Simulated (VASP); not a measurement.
# 1T-PtTe2 monolayer and its bilayer, part 5 of 9

Aim: relax 1T-PtTe2 monolayer, place its levels against the vacuum, then find how two sheets stack and bind.

VASP 6.6.1, plane waves and PAW; the level of theory is named at each step.

So far. Step 6 (The slab in a field, field 0.1): Energy at zero smearing: -102.78633 eV.

### Step 7. With spin-orbit coupling

This step: r2SCAN with rVV10, spin-orbit coupling; plane waves and PAW (Pt, Te) (VASP 6.6.1).

For heavy elements spin-orbit coupling shifts the highest filled levels.

INCAR

```
SYSTEM = Te2Pt
PREC = Normal
ENCUT = 350
EDIFF = 1E-06
NELM = 120
ISMEAR = 0
SIGMA = 0.03
LREAL = .FALSE.
ALGO = Normal
METAGGA = R2SCAN
LUSE_VDW = .TRUE.
IVDW_NL = 2
BPARAM = 11.95
CPARAM = 0.0093
LASPH = .TRUE.
LNONCOLLINEAR = .TRUE.
MAGMOM = 0 0 0 0 0 0 0 0 0
NBANDS = 34
GGA_COMPAT = .FALSE.
LSORBIT = .TRUE.
LMAXMIX = 4
LWAVE = .FALSE.
LCHARG = .FALSE.
KPAR = 4
IDIPOL = 3
LDIPOL = .TRUE.
DIPOL = 0.5 0.5 0.5
```

POSCAR

```
Te2Pt
1.0
    3.9584153291      0.0000000000      0.0000000000
   -1.9792076646      3.4280882337      0.0000000000
    0.0000000000      0.0000000000     22.0000000000
Pt Te
1 2
Direct
    0.0000000000      0.0000000000      0.5000000000
    0.3333333333      0.6666666667      0.4360182369
    0.6666666667      0.3333333333      0.5639817631
```

KPOINTS

```
Automatic mesh
0
Gamma
9 9 1
0 0 0
```

KPOINTS_OPT

```
Line mode
14
Line-mode
Reciprocal
  0.00000000   0.00000000   0.00000000 GAMMA
  0.50000000   0.00000000   0.00000000 M

  0.50000000   0.00000000   0.00000000 M
  0.33333333   0.33333333   0.00000000 K

  0.33333333   0.33333333   0.00000000 K
  0.00000000   0.00000000   0.00000000 GAMMA
```

PAW data sets: Pt and Te (PBE family, release 64).

Command:

```
mpirun -np 4 vasp_ncl
```

The log of the run:

```text
[... set-up lines as in an earlier step ...]
 entering main loop
       N       E                     dE             d eps       ncg     rms          rms(c)
Total rVV10 correction in eV:      0.7623302    30.9244809
Total rVV10 correction in eV:      0.7623302    30.9244809
Total rVV10 correction in eV:      0.7623302    30.9244809
Total rVV10 correction in eV:      0.7623302    30.9244809
DAV:   1     0.488959815846E+02    0.48896E+02   -0.56618E+03   824   0.688E+02
DAV:   2    -0.915924022781E+02   -0.14049E+03   -0.13073E+03  1188   0.152E+02
DAV:   3    -0.108270544438E+03   -0.16678E+02   -0.16375E+02  1044   0.594E+01
DAV:   4    -0.108636739627E+03   -0.36620E+00   -0.36540E+00  1092   0.990E+00
DAV:   5    -0.108643451227E+03   -0.67116E-02   -0.67106E-02  1100   0.149E+00    0.134E+01
Total rVV10 correction in eV:      0.7569519    30.9276313
Total rVV10 correction in eV:      0.7569519    30.9276313
Total rVV10 correction in eV:      0.7569519    30.9276313
Total rVV10 correction in eV:      0.7569519    30.9276313
DAV:   6    -0.103447181412E+03    0.51963E+01   -0.49035E+00   918   0.208E+01    0.945E+00
Total rVV10 correction in eV:      0.7582451    30.9268783
Total rVV10 correction in eV:      0.7582451    30.9268783
Total rVV10 correction in eV:      0.7582451    30.9268783
Total rVV10 correction in eV:      0.7582451    30.9268783
DAV:   7    -0.103279480691E+03    0.16770E+00   -0.86690E-01   916   0.984E+00    0.484E+00
Total rVV10 correction in eV:      0.7595337    30.9264105
Total rVV10 correction in eV:      0.7595337    30.9264105
Total rVV10 correction in eV:      0.7595337    30.9264105
Total rVV10 correction in eV:      0.7595337    30.9264105
DAV:   8    -0.103313960152E+03   -0.34479E-01   -0.14497E-01   946   0.224E+00    0.187E+00
Total rVV10 correction in eV:      0.7604220    30.9259431
Total rVV10 correction in eV:      0.7604220    30.9259431
Total rVV10 correction in eV:      0.7604220    30.9259431
Total rVV10 correction in eV:      0.7604220    30.9259431
DAV:   9    -0.103281864539E+03    0.32096E-01   -0.83149E-02   902   0.289E+00    0.580E-01
Total rVV10 correction in eV:      0.7612339    30.9256913
Total rVV10 correction in eV:      0.7612339    30.9256913
Total rVV10 correction in eV:      0.7612339    30.9256913
Total rVV10 correction in eV:      0.7612339    30.9256913
DAV:  10    -0.103284534188E+03   -0.26696E-02   -0.17749E-02   882   0.844E-01    0.399E-01
Total rVV10 correction in eV:      0.7617449    30.9256253
Total rVV10 correction in eV:      0.7617449    30.9256253
Total rVV10 correction in eV:      0.7617449    30.9256253
Total rVV10 correction in eV:      0.7617449    30.9256253
DAV:  11    -0.103284992893E+03   -0.45871E-03   -0.42711E-04  1038   0.140E-01    0.305E-01
Total rVV10 correction in eV:      0.7623005    30.9255207
Total rVV10 correction in eV:      0.7623005    30.9255207
Total rVV10 correction in eV:      0.7623005    30.9255207
Total rVV10 correction in eV:      0.7623005    30.9255207
DAV:  12    -0.103285189433E+03   -0.19654E-03   -0.17531E-04   908   0.994E-02    0.159E-01
Total rVV10 correction in eV:      0.7625576    30.9254203
Total rVV10 correction in eV:      0.7625576    30.9254203
Total rVV10 correction in eV:      0.7625576    30.9254203
Total rVV10 correction in eV:      0.7625576    30.9254203
DAV:  13    -0.103285254769E+03   -0.65336E-04   -0.16785E-04   890   0.106E-01    0.654E-02
Total rVV10 correction in eV:      0.7628670    30.9252736
Total rVV10 correction in eV:      0.7628670    30.9252736
Total rVV10 correction in eV:      0.7628670    30.9252736
Total rVV10 correction in eV:      0.7628670    30.9252736
DAV:  14    -0.103285393496E+03   -0.13873E-03   -0.48131E-05   864   0.469E-02    0.860E-03
Total rVV10 correction in eV:      0.7630727    30.9251359
Total rVV10 correction in eV:      0.7630727    30.9251359
Total rVV10 correction in eV:      0.7630727    30.9251359
Total rVV10 correction in eV:      0.7630727    30.9251359
DAV:  15    -0.103285529660E+03   -0.13616E-03   -0.38678E-05   874   0.571E-02    0.972E-03
Total rVV10 correction in eV:      0.7633164    30.9249381
Total rVV10 correction in eV:      0.7633164    30.9249381
Total rVV10 correction in eV:      0.7633164    30.9249381
Total rVV10 correction in eV:      0.7633164    30.9249381
DAV:  16    -0.103285752443E+03   -0.22278E-03   -0.12405E-04   900   0.115E-01    0.782E-03
Total rVV10 correction in eV:      0.7634163    30.9248173
Total rVV10 correction in eV:      0.7634163    30.9248173
Total rVV10 correction in eV:      0.7634163    30.9248173
Total rVV10 correction in eV:      0.7634163    30.9248173
DAV:  17    -0.103285887636E+03   -0.13519E-03   -0.30172E-04   938   0.192E-01    0.354E-03
Total rVV10 correction in eV:      0.7634934    30.9246857
Total rVV10 correction in eV:      0.7634934    30.9246857
Total rVV10 correction in eV:      0.7634934    30.9246857
Total rVV10 correction in eV:      0.7634934    30.9246857
DAV:  18    -0.103286073392E+03   -0.18576E-03   -0.25964E-04   932   0.170E-01    0.292E-03
Total rVV10 correction in eV:      0.7635247    30.9245984
Total rVV10 correction in eV:      0.7635247    30.9245984
Total rVV10 correction in eV:      0.7635247    30.9245984
Total rVV10 correction in eV:      0.7635247    30.9245984
DAV:  19    -0.103286148552E+03   -0.75160E-04   -0.12660E-04   948   0.125E-01    0.265E-03
Total rVV10 correction in eV:      0.7635197    30.9245651
Total rVV10 correction in eV:      0.7635197    30.9245651
Total rVV10 correction in eV:      0.7635197    30.9245651
Total rVV10 correction in eV:      0.7635197    30.9245651
DAV:  20    -0.103286193622E+03   -0.45069E-04   -0.31215E-04   938   0.183E-01    0.204E-03
Total rVV10 correction in eV:      0.7635110    30.9245277
Total rVV10 correction in eV:      0.7635110    30.9245277
Total rVV10 correction in eV:      0.7635110    30.9245277
Total rVV10 correction in eV:      0.7635110    30.9245277
DAV:  21    -0.103286182616E+03    0.11006E-04   -0.17670E-04   904   0.113E-01    0.102E-03
Total rVV10 correction in eV:      0.7635075    30.9245155
Total rVV10 correction in eV:      0.7635075    30.9245155
Total rVV10 correction in eV:      0.7635075    30.9245155
Total rVV10 correction in eV:      0.7635075    30.9245155
DAV:  22    -0.103286192877E+03   -0.10261E-04   -0.14561E-04   848   0.118E-01    0.886E-04
Total rVV10 correction in eV:      0.7635032    30.9245056
Total rVV10 correction in eV:      0.7635032    30.9245056
Total rVV10 correction in eV:      0.7635032    30.9245056
Total rVV10 correction in eV:      0.7635032    30.9245056
DAV:  23    -0.103286219544E+03   -0.26667E-04   -0.24031E-04   822   0.157E-01    0.115E-03
[...]
Total rVV10 correction in eV:      0.7634941    30.9244847
DAV:  31    -0.103286230949E+03    0.88821E-05   -0.37738E-05   820   0.662E-02    0.251E-04
Total rVV10 correction in eV:      0.7634940    30.9244842
Total rVV10 correction in eV:      0.7634940    30.9244842
Total rVV10 correction in eV:      0.7634940    30.9244842
Total rVV10 correction in eV:      0.7634940    30.9244842
DAV:  32    -0.103286227062E+03    0.38873E-05   -0.94186E-05   820   0.106E-01    0.415E-04
Total rVV10 correction in eV:      0.7634934    30.9244836
Total rVV10 correction in eV:      0.7634934    30.9244836
Total rVV10 correction in eV:      0.7634934    30.9244836
Total rVV10 correction in eV:      0.7634934    30.9244836
DAV:  33    -0.103286214823E+03    0.12239E-04   -0.13030E-04   816   0.111E-01    0.571E-04
Total rVV10 correction in eV:      0.7634932    30.9244832
Total rVV10 correction in eV:      0.7634932    30.9244832
Total rVV10 correction in eV:      0.7634932    30.9244832
Total rVV10 correction in eV:      0.7634932    30.9244832
DAV:  34    -0.103286229563E+03   -0.14740E-04   -0.84366E-05   816   0.107E-01    0.726E-04
Total rVV10 correction in eV:      0.7634927    30.9244832
Total rVV10 correction in eV:      0.7634927    30.9244832
Total rVV10 correction in eV:      0.7634927    30.9244832
Total rVV10 correction in eV:      0.7634927    30.9244832
DAV:  35    -0.103286236481E+03   -0.69180E-05   -0.18958E-04   820   0.129E-01    0.161E-03
Total rVV10 correction in eV:      0.7634926    30.9244836
Total rVV10 correction in eV:      0.7634926    30.9244836
Total rVV10 correction in eV:      0.7634926    30.9244836
Total rVV10 correction in eV:      0.7634926    30.9244836
DAV:  36    -0.103286252343E+03   -0.15862E-04   -0.15931E-04   818   0.156E-01    0.217E-03
Total rVV10 correction in eV:      0.7634930    30.9244905
Total rVV10 correction in eV:      0.7634930    30.9244905
Total rVV10 correction in eV:      0.7634930    30.9244905
Total rVV10 correction in eV:      0.7634930    30.9244905
DAV:  37    -0.103286298167E+03   -0.45824E-04   -0.37154E-04   816   0.179E-01    0.368E-03
Total rVV10 correction in eV:      0.7634927    30.9244944
Total rVV10 correction in eV:      0.7634927    30.9244944
Total rVV10 correction in eV:      0.7634927    30.9244944
Total rVV10 correction in eV:      0.7634927    30.9244944
DAV:  38    -0.103286376501E+03   -0.78334E-04   -0.44700E-04   816   0.215E-01    0.545E-03
Total rVV10 correction in eV:      0.7634934    30.9245080
Total rVV10 correction in eV:      0.7634934    30.9245080
Total rVV10 correction in eV:      0.7634934    30.9245080
Total rVV10 correction in eV:      0.7634934    30.9245080
DAV:  39    -0.103286461004E+03   -0.84502E-04   -0.45448E-04   820   0.191E-01    0.739E-03
Total rVV10 correction in eV:      0.7634933    30.9245138
Total rVV10 correction in eV:      0.7634933    30.9245138
Total rVV10 correction in eV:      0.7634933    30.9245138
Total rVV10 correction in eV:      0.7634933    30.9245138
DAV:  40    -0.103286607456E+03   -0.14645E-03   -0.34541E-04   818   0.195E-01    0.887E-03
Total rVV10 correction in eV:      0.7634943    30.9245242
Total rVV10 correction in eV:      0.7634943    30.9245242
Total rVV10 correction in eV:      0.7634943    30.9245242
Total rVV10 correction in eV:      0.7634943    30.9245242
DAV:  41    -0.103286666182E+03   -0.58726E-04   -0.22201E-04   824   0.137E-01    0.103E-02
Total rVV10 correction in eV:      0.7634943    30.9245269
Total rVV10 correction in eV:      0.7634943    30.9245269
Total rVV10 correction in eV:      0.7634943    30.9245269
Total rVV10 correction in eV:      0.7634943    30.9245269
DAV:  42    -0.103286754941E+03   -0.88759E-04   -0.11291E-04   822   0.115E-01    0.110E-02
Total rVV10 correction in eV:      0.7634946    30.9245318
Total rVV10 correction in eV:      0.7634946    30.9245318
Total rVV10 correction in eV:      0.7634946    30.9245318
Total rVV10 correction in eV:      0.7634946    30.9245318
DAV:  43    -0.103286762908E+03   -0.79670E-05   -0.62115E-05   828   0.776E-02    0.115E-02
Total rVV10 correction in eV:      0.7634946    30.9245331
Total rVV10 correction in eV:      0.7634946    30.9245331
Total rVV10 correction in eV:      0.7634946    30.9245331
Total rVV10 correction in eV:      0.7634946    30.9245331
DAV:  44    -0.103286794661E+03   -0.31752E-04   -0.29449E-05   820   0.601E-02    0.118E-02
Total rVV10 correction in eV:      0.7634947    30.9245358
Total rVV10 correction in eV:      0.7634947    30.9245358
Total rVV10 correction in eV:      0.7634947    30.9245358
Total rVV10 correction in eV:      0.7634947    30.9245358
DAV:  45    -0.103286797885E+03   -0.32246E-05   -0.18969E-05   816   0.439E-02    0.121E-02
Total rVV10 correction in eV:      0.7634948    30.9245374
Total rVV10 correction in eV:      0.7634948    30.9245374
Total rVV10 correction in eV:      0.7634948    30.9245374
Total rVV10 correction in eV:      0.7634948    30.9245374
DAV:  46    -0.103286809358E+03   -0.11473E-04   -0.10525E-05   816   0.359E-02    0.122E-02
Total rVV10 correction in eV:      0.7634948    30.9245395
Total rVV10 correction in eV:      0.7634948    30.9245395
Total rVV10 correction in eV:      0.7634948    30.9245395
Total rVV10 correction in eV:      0.7634948    30.9245395
DAV:  47    -0.103286803460E+03    0.58985E-05   -0.71986E-06   816   0.279E-02    0.123E-02
Total rVV10 correction in eV:      0.7634947    30.9245402
Total rVV10 correction in eV:      0.7634947    30.9245402
Total rVV10 correction in eV:      0.7634947    30.9245402
Total rVV10 correction in eV:      0.7634947    30.9245402
DAV:  48    -0.103286807152E+03   -0.36928E-05   -0.74422E-06   800   0.249E-02    0.124E-02
Total rVV10 correction in eV:      0.7634944    30.9245423
Total rVV10 correction in eV:      0.7634944    30.9245423
Total rVV10 correction in eV:      0.7634944    30.9245423
Total rVV10 correction in eV:      0.7634944    30.9245423
DAV:  49    -0.103286816331E+03   -0.91787E-05   -0.12665E-05   820   0.314E-02    0.126E-02
Total rVV10 correction in eV:      0.7634944    30.9245422
Total rVV10 correction in eV:      0.7634944    30.9245422
Total rVV10 correction in eV:      0.7634944    30.9245422
Total rVV10 correction in eV:      0.7634944    30.9245422
DAV:  50    -0.103286816151E+03    0.17991E-06   -0.39525E-06   736   0.206E-02
Total rVV10 correction in eV:      0.7634976    30.9244828
Total rVV10 correction in eV:      0.7634976    30.9244828
Total rVV10 correction in eV:      0.7634976    30.9244828
Total rVV10 correction in eV:      0.7634976    30.9244828
Total rVV10 correction in eV:      0.7634946    30.9245423
Total rVV10 correction in eV:      0.7634946    30.9245423
Total rVV10 correction in eV:      0.7634946    30.9245423
Total rVV10 correction in eV:      0.7634946    30.9245423
   1 F= -.10328682E+03 E0= -.10328682E+03  d E =-.968164E-19  mag=     0.0000     0.0000     0.0000
 Start KPOINTS_OPT (optional k-point list driver)
k-point batch [1-12\42]
       N       E                     dE             ncg
DAV:   1     0.102955102878E+03   -0.20767E+04      832
DAV:   2    -0.152170025603E+04   -0.16247E+04     1128
DAV:   3    -0.174137823703E+04   -0.21968E+03     1098
DAV:   4    -0.174644961757E+04   -0.50714E+01     1052
DAV:   5    -0.174655791591E+04   -0.10830E+00     1106
DAV:   6    -0.174656150701E+04   -0.35911E-02     1102
DAV:   7    -0.174656168428E+04   -0.17727E-03     1116
DAV:   8    -0.174656169440E+04   -0.10119E-04     1030
DAV:   9    -0.174656169502E+04   -0.61920E-06      786
[...]
k-point batch [37-42\42]
       N       E                     dE             ncg
DAV:   1     0.256917865958E+04   -0.24668E+03      408
DAV:   2     0.176102984200E+04   -0.80815E+03      564
DAV:   3     0.164760576791E+04   -0.11342E+03      534
DAV:   4     0.164467917144E+04   -0.29266E+01      542
DAV:   5     0.164460947084E+04   -0.69701E-01      580
DAV:   6     0.164460721203E+04   -0.22588E-02      554
DAV:   7     0.164460708819E+04   -0.12383E-03      604
DAV:   8     0.164460708091E+04   -0.72794E-05      542
DAV:   9     0.164460708044E+04   -0.46958E-06      468
```

The job ended after 6.8 min (4 MPI ranks of AMD EPYC 9R45, shared host; peak memory 2.8 GiB).

OUTCAR, selected parts (step 7):

```text
   k-points           NKPTS =     12   k-points in BZ     NKDIM =     12   number of bands    NBANDS=     34

   NELECT =      22.0000    total number of electrons

 E-fermi :  -1.1257

 k-point     1 :       0.0000    0.0000    0.0000
  band No.  band energies     occupation
    ...
     18      -2.8476      1.00000
     19      -1.8439      1.00000
     20      -1.8439      1.00000
     21      -1.3040      1.00000
     22      -1.3039      1.00000
     23       0.7023      0.00000
     24       0.7023      0.00000
     25       0.9568      0.00000
     26       0.9569      0.00000
     27       2.6392      0.00000
    ...

  Total        0.1490780      0.1490780      0.0108797     -0.0000000      0.0000000      0.0000000
  in kB        0.8000703      0.8000703      0.0583892     -0.0000000      0.0000000      0.0000000
  external PRESSURE =       0.5528433 kB  Pullay stress =       0.0000000 kB

 POSITION                                       TOTAL-FORCE (eV/Angst)
 -----------------------------------------------------------------------------------
      0.00000      0.00000     11.00000         0.000000      0.000000      0.000000
     -0.00000      2.28539      9.59240        -0.000000     -0.000000     -0.037233
      1.97921      1.14270     12.40760         0.000000      0.000000      0.037233
 -----------------------------------------------------------------------------------
    total drift:                                0.000000      0.000000      0.000000

  FREE ENERGIE OF THE ION-ELECTRON SYSTEM (eV)
  ---------------------------------------------------
  free  energy   TOTEN  =      -103.2868161512 eV

  energy  without entropy=     -103.2868161512  energy(sigma->0) =     -103.28681615

 vacuum level on the upper side and lower side of the slab         3.146         3.146

 Spin-Orbit-Coupling matrix elements
 Ion:    1  E_soc:     -0.6572730
 Ion:    2  E_soc:     -0.1760092
 Ion:    3  E_soc:     -0.1760092

[... 8 parts as in an earlier step ...]

[... 8 further parts left out ...]
```

This step gave:

```
electronic cycles                 : 50
free energy (TOTEN)               : -103.2868 eV
Fermi energy                      : -1.126 eV
least gap on mesh and path        : 0.3847 eV
least direct gap on mesh and path : 1.098 eV
dipole moment                     : 0, 0, 0 e·Å
```

On-site spin-orbit energy by atom:

| atom | on-site spin-orbit energy (eV) |
| --- | --- |
| Pt1 | -0.657 |
| Te2 | -0.176 |
| Te3 | -0.176 |

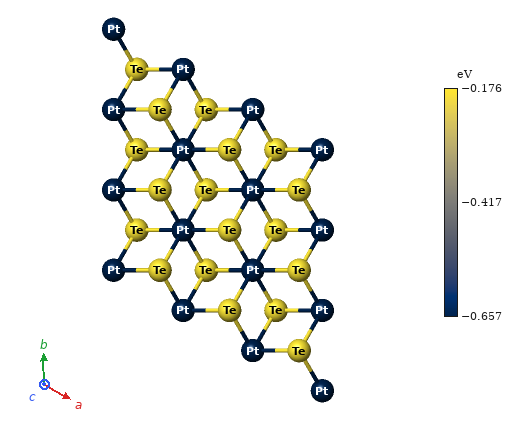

Atoms coloured by on-site spin-orbit energy. 3×3×1 cells are drawn. Some periodic images of atoms are drawn too.

Electronic bands along the path, in eV, zero at the valence-band top; v1 is the highest filled band, c1 the lowest empty one:

| point | v4 | v3 | v2 | v1 | c1 | c2 | c3 | c4 |
| --- | --- | --- | --- | --- | --- | --- | --- | --- |
| Γ | -0.54 | -0.54 | 0.00 | 0.00 | 2.01 | 2.01 | 2.26 | 2.26 |
| M | -2.83 | -2.82 | -2.06 | -2.06 | 1.38 | 1.39 | 1.81 | 1.81 |
| K | -2.21 | -2.21 | -2.14 | -2.14 | 0.68 | 0.69 | 0.76 | 0.76 |
| Γ | -0.54 | -0.54 | 0.00 | 0.00 | 2.01 | 2.01 | 2.26 | 2.26 |

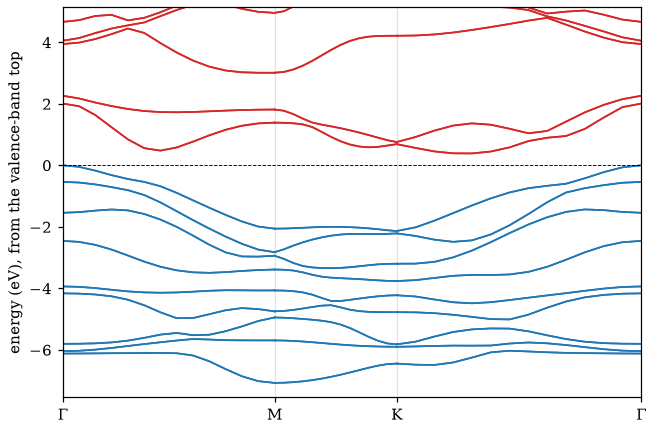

Electronic bands along the path; lines of filled and empty bands in two colours.

(Continued in part 6 of 9.)

[Lines on the potential files, build, host, timing and source positions are cut from VASP's logs without a mark.]

[Logs are printed without paths, hosts, clocks, repeated set-up lines and the standing remarks that a program may print on its own settings, such as how far it seeks lower states.]

[Hosts, paths, dates, database ids (printed as entryN), source tags and the programs' standing remarks are cut or masked in the printed files.]

[Runs that stopped without an error message from VASP are left out.]

[In band tables of VASP the shares of atoms and orbitals are scaled to a sum of 1 inside the atoms' spheres.]
